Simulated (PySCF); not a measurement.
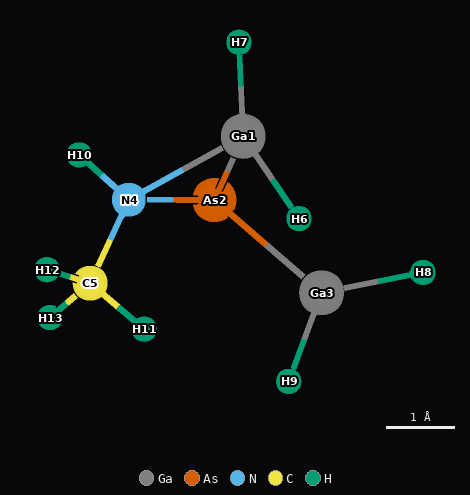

**Figure 1.** The structure as given in the input (ball-and-stick view, seen on its broad side; atoms are numbered from 1 in the order of the input). Sticks mark near contacts. Bond lengths as drawn: As–Ga 2.41 to 2.48 Å, As–N 2.03 Å, C–H 1.10 Å, C–N 1.46 Å, Ga–H 1.55 to 1.65 Å, Ga–N 2.03 Å and H–N 1.02 Å.

## Excited-state calculation of CH$_{8}$AsGa$_{2}$N

- system: CH$_{8}$AsGa$_{2}$N
- method: TDDFT CAM-B3LYP/def2-SVPD, vertical, gas phase, core orbitals frozen in the response (PySCF 2.14.0)

The geometry comes from this level: PBE0-D3(BJ)/def2-SVP.

Output:
```
coarse grid: 52240 points
cycle   1  E = -6182.6688119776  dE = -1.342e+00  |g| = 6.905e-01  |ddm| = 4.766e+00
cycle   2  E = -6182.6684277282  dE =  3.842e-04  |g| = 7.625e-01  |ddm| = 1.556e+00
cycle   3  E = -6182.7325098916  dE = -6.408e-02  |g| = 5.485e-02  |ddm| = 9.080e-01
cycle   4  E = -6182.7329669714  dE = -4.571e-04  |g| = 1.756e-02  |ddm| = 9.272e-02
cycle   5  E = -6182.7330244876  dE = -5.752e-05  |g| = 5.043e-03  |ddm| = 3.734e-02
cycle   6  E = -6182.7330302459  dE = -5.758e-06  |g| = 2.043e-03  |ddm| = 1.025e-02
final grid: 104832 points
cycle   7  E = -6182.7329768943  dE =  3.239e-07  |g| = 2.842e-03  |ddm| = 7.457e-03
cycle   8  E = -6182.7329749491  dE =  1.945e-06  |g| = 4.166e-03  |ddm| = 7.116e-03
cycle   9  E = -6182.7329786156  dE = -3.667e-06  |g| = 2.106e-04  |ddm| = 4.274e-03
cycle  10  E = -6182.7329786276  dE = -1.193e-08  |g| = 5.632e-05  |ddm| = 3.742e-04
cycle  11  E = -6182.7329786308  dE = -3.241e-09  |g| = 2.465e-05  |ddm| = 2.556e-04
cycle  12  E = -6182.7329786311  dE = -3.502e-10  |g| = 7.792e-06  |ddm| = 7.321e-05
```

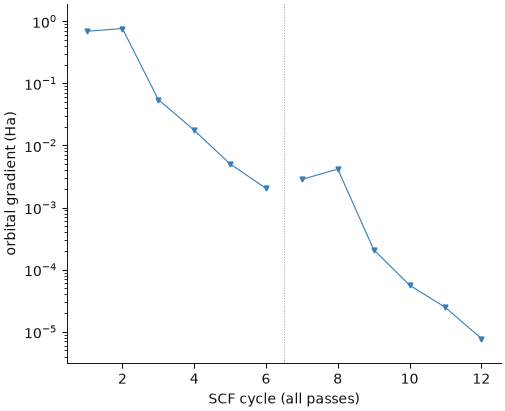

**Figure 2.** Convergence of the self-consistent field: orbital gradient against the SCF cycle. The dotted line marks the change from a coarse to the final integration grid. The first 6 cycles use a coarse grid, the final grid takes over at cycle 7, and the field converges after 12 cycles in all.

```
converged SCF energy = -6182.7329786311

Static polarisability (au): isotropic 116.685, principal 107.565 118.374 124.117

Singlet excitations
state   eV       nm        f      main configurations
  1   3.9066    317.4   0.00374   H->L 0.92
  2   4.3564    284.6   0.00358   H-1->L 0.88
  3   5.0103    247.5   0.06026   H->L+1 0.79
  4   5.2660    235.4   0.01996   H->L+2 0.64, H-1->L+1 0.17
  5   5.2949    234.2   0.00595   H-1->L+1 0.68, H->L+2 0.20
  6   5.5585    223.1   0.01344   H->L+4 0.52, H-1->L+2 0.31

Triplet excitations (Tamm-Dancoff, eV): 3.3046 3.7161
Vertical ionisation energy (delta-SCF) = 8.1907 eV
Vertical electron affinity (delta-SCF) = -0.4226 eV
```

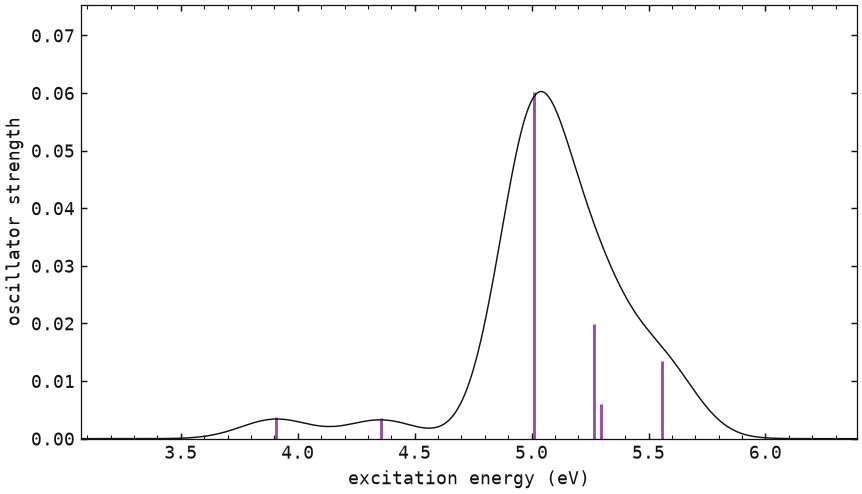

**Figure 3.** Computed excitations as sticks (degenerate states added up, dark ones marked on the axis), with a Gaussian envelope of 0.35 eV full width at half maximum, scaled to the tallest. Of the 6 states the lowest lies at 3.91 eV (f = 0.004); the strongest line is at 5.01 eV, or 247 nm (f = 0.060).

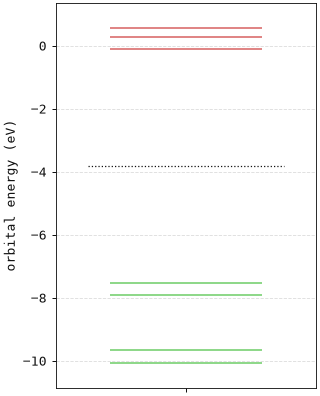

**Figure 4.** Orbital energies near the frontier; the dotted line parts filled from empty levels, and levels within 0.02 eV of each other stand side by side. Highest filled −7.53 eV, lowest empty −0.12 eV, 7.41 eV apart.

The run was set up as follows.

Input:
```
{"job": {"kind": "uv", "xc": "CAM-B3LYP", "basis": "def2-SVPD", "nstates": 6, "ntriplets": 2, "ip": true}, "charge": 0, "multiplicity": 1}
Ga     1.501077     0.178286     0.764614
As     0.988357     0.627800    -1.552048
Ga     0.597960    -1.745799    -0.968028
N     -0.112914     1.190634     0.061462
C     -1.522010     0.837186     0.164714
H      0.894293    -1.347312     0.957403
H      2.396033     0.790091     1.872305
H      1.801189    -2.690076    -1.314681
H     -0.862239    -2.265592    -0.711126
H      0.008459     2.198889     0.149867
H     -1.634688    -0.254742     0.139785
H     -1.940143     1.206399     1.115048
H     -2.105113     1.256749    -0.671920
```

The first line tells a small driver script what to run in PySCF; the rest is the geometry in Å.

Command:
```bash
OMP_NUM_THREADS=1 python <driver script> task.json out
```

Summary:

- outcome: converged
- total energy: −6182.732979 hartree
- HOMO: −7.53 eV
- LUMO: −0.12 eV
- dipole moment: 2.98 D
- mean polarisability: 116.69 a.u.
- vertical ionisation energy: 8.19 eV
- vertical electron affinity: −0.42 eV
- lowest singlet excitation: 3.91 eV
- hardware: 1 CPU thread, shared host
- wall time: 3.3 min
- peak memory: 1.3 GiB

Spin–orbit coupling is left out, which matters for the heavy atoms.

Hardware: one thread of Arm Neoverse V2. The machine was shared with other jobs.
